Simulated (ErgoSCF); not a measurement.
# CHNS (isothiocyanic acid) at 5 levels

Wanted: a comparison of 5 runs (HF/def2-SVP, B3LYP/STO-3G, B3LYP/6-31G*, B3LYP/def2-SVP, PBE0/def2-SVP) of CHNS (isothiocyanic acid). 

The calculation is run with ErgoSCF 3.8.

1 further run of the same task is left out (set aside as unsound or not needed).

### 1 The molecule

CHNS has 4 atoms, charge 0, and is taken as a singlet. As SMILES, `N=C=S`. The coordinates come from a GFN2-xTB relaxation.

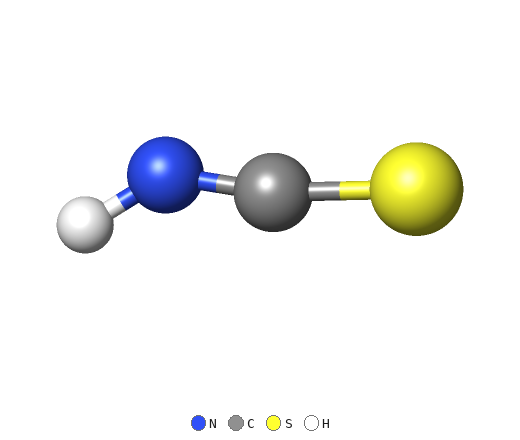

Viewed from a chosen angle; nitrogen blue, carbon grey, sulfur yellow, hydrogen white.

### 2 A single-point energy at HF/def2-SVP (run 1)

File input.ego:

```
# single point, CHNS
set_nthreads("env")
molecule_inline
N  -0.50939457 1.13976941 -0.85772779
C  0.50410334 -0.46462696 0.37063198
S  2.27232008 -2.29541253 1.81812440
H  -2.26702884 1.62025118 -1.33102860
EOF
scf.use_diagonalization = 1
scf.max_number_of_iterations = 120
tmpdir = "."
scf.output_mulliken_pop = 1
basis = "def2-SVP"
run "HF"
```

The basis set def2-SVP is read from a file made from the Basis Set Exchange's data (not shown).

On the command line:

```sh
$ ergo input.ego
```

Standard output:

```text
[...]
INSC SCF_general constructor, number of basis functions: 51
[...]
INSC Energy   1 =       -226.19284876253
[...]
INDE E_LUMO =          0.11366745015
[...]
INSC Energy  26 =       -490.21059202214  ( diff     -0.000000000002728 )
[...]
RESC CONVERGED after  26 iterations.
RESC FINAL ENERGY:       -490.21059202214
[...]
INSC SCF: dipole_moment_x [atomic units] =      -0.88986422
INSC SCF: dipole_moment_y [atomic units] =       0.29026592
INSC SCF: dipole_moment_z [atomic units] =      -0.27370357
[...]
```

Run time: 8.4 s. Hardware: 1 thread of Intel Xeon 6975P-C (Granite Rapids), shared host; peak memory 0.26 GiB.

### 3 The energy at B3LYP/STO-3G (run 2)

File run.inp:

```
set_nthreads("env")
scf.output_mulliken_pop = 1
basis = "STO-3G"
XC.sparse_mode = 0
spin_polarization = 0
tmpdir = "."
XC.radint = 1e-11
scf.use_diagonalization = 1
XC.angint = 41
scf.max_number_of_iterations = 120
molecule_inline
N  -0.50939457 1.13976941 -0.85772779
C  0.50410334 -0.46462696 0.37063198
S  2.27232008 -2.29541253 1.81812440
H  -2.26702884 1.62025118 -1.33102860
EOF
run "B3LYP-G"
```

The basis set STO-3G is read from a file made from the Basis Set Exchange's data (not shown).

On the command line:

```sh
$ ergo < run.inp
```

Standard output:

```text
[...]
INDF Weighted mixed functional:
[...]
INSC Energy   1 =       -432.12883343481
[...]
INDE E_LUMO =          0.10076113412
[...]
INSC Energy  31 =       -485.98673607595  ( diff     -0.000000000000341 )
[...]
RESC CONVERGED after  31 iterations.
RESC FINAL ENERGY:       -485.98673607595
[...]
INSC SCF: dipole_moment_x [atomic units] =      -0.58436436
INSC SCF: dipole_moment_y [atomic units] =       0.06985304
INSC SCF: dipole_moment_z [atomic units] =      -0.09274465
[...]
```

It took 3.6 s on 1 thread of Intel Xeon 6975P-C (Granite Rapids), shared host; peak memory 0.26 GiB.

Runs 3 to 4 aren't shown in full; the table further down has their settings and results.

### 4 The energy at PBE0/def2-SVP (run 5)

File ergo.in:

```
set_nthreads("env")
molecule_inline Angstrom
N  -0.269560 0.603140 -0.453890
C  0.266760 -0.245870 0.196130
S  1.202460 -1.214680 0.962110
H  -1.199660 0.857400 -0.704350
EOF
scf.output_mulliken_pop = 1
tmpdir = "."
scf.use_diagonalization = 1
XC.angint = 41
basis = "def2-SVP"
scf.max_number_of_iterations = 120
XC.radint = 1e-11
charge = 0
XC.sparse_mode = 0
run "PBE0"
```

The basis set def2-SVP is read from a file made from the Basis Set Exchange's data (not shown).

On the command line:

```sh
$ ergo ergo.in
```

Standard output:

```text
[...]
INDF Weighted mixed functional:
[...]
INSC Energy   1 =       -232.82135303554
[...]
INDE E_LUMO =         -0.02411429832
[...]
INSC Energy  34 =       -491.19331142770  ( diff     -0.000000000002046 )
[...]
RESC CONVERGED after  34 iterations.
RESC FINAL ENERGY:       -491.19331142770
[...]
INSC SCF: dipole_moment_x [atomic units] =      -0.79318145
INSC SCF: dipole_moment_y [atomic units] =       0.29217996
INSC SCF: dipole_moment_z [atomic units] =      -0.26797452
[...]
```

Wall time 15 s (1 thread of Intel Xeon 6975P-C (Granite Rapids), shared host); peak memory 0.26 GiB.

### 5 The series

```tsv
run	level	integration grid	radint	energy (Eh)	dipole moment (D)	wall time
1	HF/def2-SVP	–	–	-490.210592	2.48	8.4 s
2	B3LYP/STO-3G	Turbo	1e-11	-485.986736	1.51	3.6 s
3	B3LYP/6-31G* (spherical functions)	Turbo	1e-11	-491.626530	2.39	14 s
4	B3LYP/def2-SVP	Turbo	1e-11	-491.457955	2.17	11 s
5	PBE0/def2-SVP	Turbo	1e-11	-491.193311	2.25	15 s
```

### 6 Outcome

| quantity | value |
| --- | --- |
| run 5: total energy | -491.19331 Eh |
| run 5: dipole moment | 2.25 D |

**Reading.** The dipole moment (its size) runs from 1.51 D (B3LYP/STO-3G) to 2.48 D (HF/def2-SVP). The two ends differ in method and basis. Totals of different functionals can't be ranked against each other. In run 2 the basis is minimal, so the values are rough. All runs together took 52 s, the longest 15 s.
